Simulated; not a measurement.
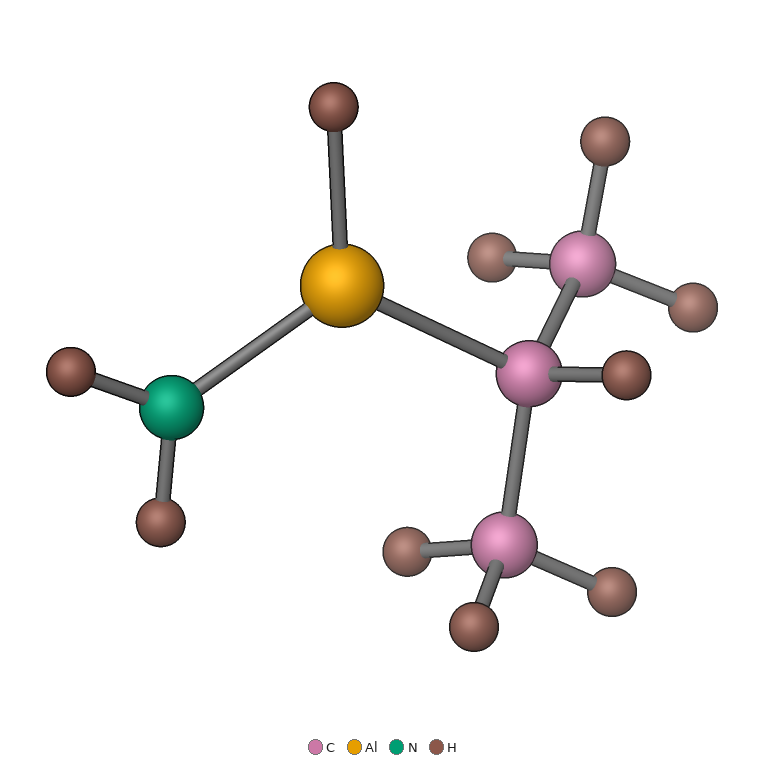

A ball-and-stick model of a molecule. Every bond is drawn as one stick, whatever its order.

The geometry was computed by an optimisation with PBE0-D4/def2-TZVP.

What does the picture show?

Formula C₃H₁₀AlN. As SMILES it reads `C[CH](C)[AlH][NH2]`. This geometry has C1 symmetry. Coordination: 3 C tetrahedral; 1 Al trigonal planar; 1 N trigonal planar.

More results for the same structure follow; atom numbers are the same in all pictures, views and colours differ.

### Geometry

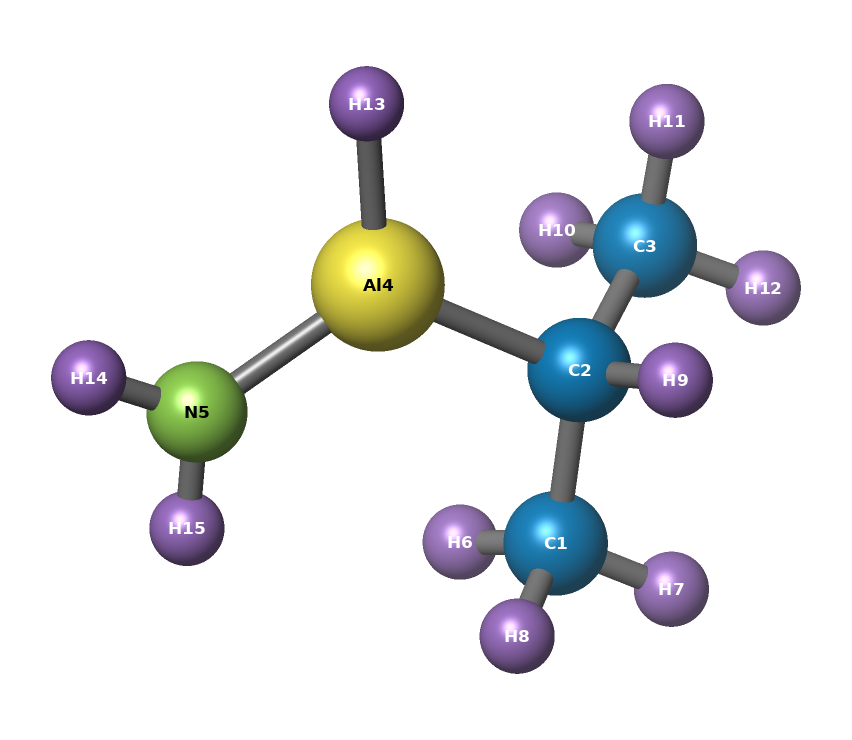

Atoms carry their numbers in the input.

What are the angles C1–C2–C3, C1–C2–Al4, C1–C2–H9, C2–C1–H6, C2–C1–H7, C2–C1–H8, C2–C3–H11, C2–Al4–H13, C3–C2–H9, Al4–N5–H14, Al4–N5–H15, N5–Al4–H13?

```json
{"angle": "C1–C2–C3", "degrees": "111.2"}
{"angle": "C1–C2–Al4", "degrees": "113.3"}
{"angle": "C1–C2–H9", "degrees": "107.8"}
{"angle": "C2–C1–H6", "degrees": "111.5"}
{"angle": "C2–C1–H7", "degrees": "111.5"}
{"angle": "C2–C1–H8", "degrees": "112.3"}
{"angle": "C2–C3–H11", "degrees": "112.3"}
{"angle": "C2–Al4–H13", "degrees": "123.3"}
{"angle": "C3–C2–H9", "degrees": "107.2"}
{"angle": "Al4–N5–H14", "degrees": "124.7"}
{"angle": "Al4–N5–H15", "degrees": "125.1"}
{"angle": "N5–Al4–H13", "degrees": "117.0"}
```

### Vibrations

Harmonic vibrations computed with RKS PBE0-D4/def2-TZVP at a stationary point of the same level.

How many vibrational modes are there, and where do they lie?

Answer. 39 modes: 41, 112, 175, 232, 243, 290, 329, 413, 437, 518, 560, 573, 733, 827, 900, 918, 971, 988, 1102, 1184, 1236, 1319, 1391, 1411, 1476, 1491, 1494, 1501, 1567, 1907, 2991, 3013, 3014, 3073, 3074, 3098, 3099, 3606, 3697 cm⁻¹.

### Dipole moment

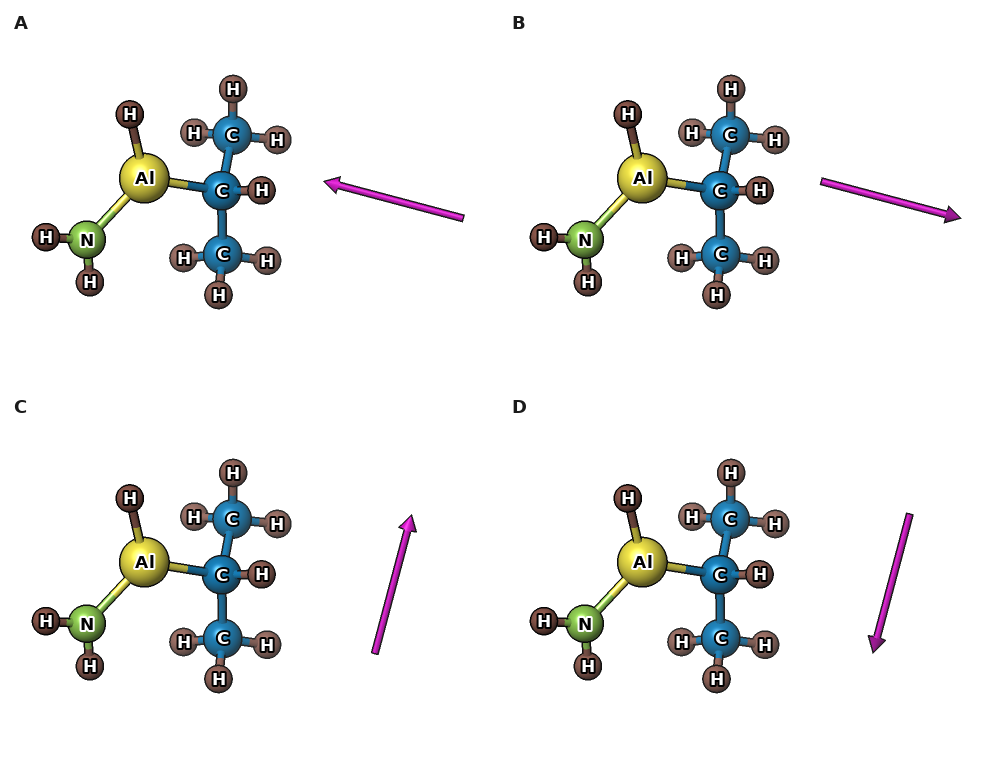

The same molecule four times, each with an arrow. Method: RKS B3LYP-D4/def2-TZVPP.

Which arrow points along the dipole moment, from the negative to the positive end?

Answer. D. The dipole moment is 1.00 D.

### Levels of theory compared

Program: an electronic-structure code.

At this fixed geometry, give HOMO energy (eV) at these levels: B97M-V/def2-TZVPP; BHLYP-D4/def2-TZVPP; PBE0-D4/def2-QZVPP; PBE0-D4/def2-TZVPP; r2SCAN0-D4/def2-TZVPP; r2SCANh-D4/def2-TZVPP; revPBE-D4/def2-TZVPP; ωB97M-V/def2-SVP; ωB97M-V/def2-TZVPP; ωB97X-V/def2-TZVPP.

```json
{"level": "B97M-V/def2-TZVPP", "HOMO energy (eV)": "−6.18"}
{"level": "BHLYP-D4/def2-TZVPP", "HOMO energy (eV)": "−8.24"}
{"level": "PBE0-D4/def2-QZVPP", "HOMO energy (eV)": "−7.09"}
{"level": "PBE0-D4/def2-TZVPP", "HOMO energy (eV)": "−7.07"}
{"level": "r2SCAN0-D4/def2-TZVPP", "HOMO energy (eV)": "−7.21"}
{"level": "r2SCANh-D4/def2-TZVPP", "HOMO energy (eV)": "−6.52"}
{"level": "revPBE-D4/def2-TZVPP", "HOMO energy (eV)": "−5.80"}
{"level": "ωB97M-V/def2-SVP", "HOMO energy (eV)": "−9.21"}
{"level": "ωB97M-V/def2-TZVPP", "HOMO energy (eV)": "−9.28"}
{"level": "ωB97X-V/def2-TZVPP", "HOMO energy (eV)": "−9.42"}
```

Run times: 13 timed runs behind this (inputs of 15 atoms) needed 6 s to 3.3 min of wall time each (median 10 s), on 2 threads of AMD EPYC 7R13, plus one NVIDIA H100 GPU for 12 of the runs. Of these: revPBE-D4/def2-TZVPP single point, 6 s on one NVIDIA H100 GPU, with 2 threads; BHLYP-D4/def2-TZVPP single point, 8.1 s on one NVIDIA H100 GPU, with 2 threads; wB97M-V/def2-SVP single point, 9.5 s on 2 threads; B97M-V/def2-TZVPP single point, 10 s on one NVIDIA H100 GPU, with 2 threads; wB97M-V/def2-TZVPP single point, 17 s on one NVIDIA H100 GPU, with 2 threads; PBE0-D4/def2-TZVP vibrational analysis, 3.3 min on one NVIDIA H100 GPU, with 2 threads. Launch command of the longest: `dft run in.yaml --threads 2 --pin off --events-out ev --progress --plain --max-ram 32768MiB --backend cuda --devices 0, --max-vram 18GiB`. The times give a sense of scale, and aren't a controlled comparison. The hosts and some GPUs were shared with other jobs. The program was a development build.
